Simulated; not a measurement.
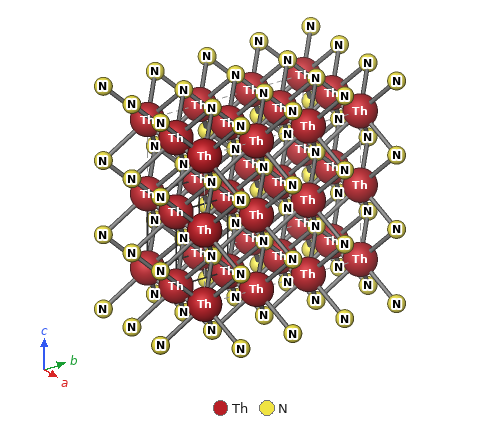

ThN (space group P-6m2, No. 187): coordinates from a relaxation at fixed volume with the program, DFT PBE, scalar-relativistic, plane waves, PAW; the starting structure was generated, so it need not be a known form of this composition.

Bonds are taken as N–Th below 2.9 Å; no other contact counts. Atoms with one bond or none are removed and atoms with two bonds are replaced by edges, until no such atom is left.

Question: What kind of net remains, and which atoms are its nodes?

Answer: A uninodal 6-connected, three-periodic net: Th and N are 6-connected nodes.

Question: Does the net have a name?

Answer: It is the acs net, known from WC.

Question: Is the net interpenetrated?

Answer: It is a single net, without interpenetration.

Question: Give the first six terms of the coordination sequence (nodes one, two, three … edges away).

Answer: Th and N: 6, 20, 42, 74, 114, 164.

Question: Give the point symbol of each node (shortest cycle at each angle).

Answer: Th and N: 4⁹·6⁶.

Timing: the PBE fixed-volume relaxation behind this (2 atoms in its input) took 6 s on 2 threads (processor not recorded). The command was `dft run input.yaml --threads 2 --pin off --max-ram 3072MiB --backend cpu --events-out ev --progress --plain --runs-dir out`. The program was a development build.
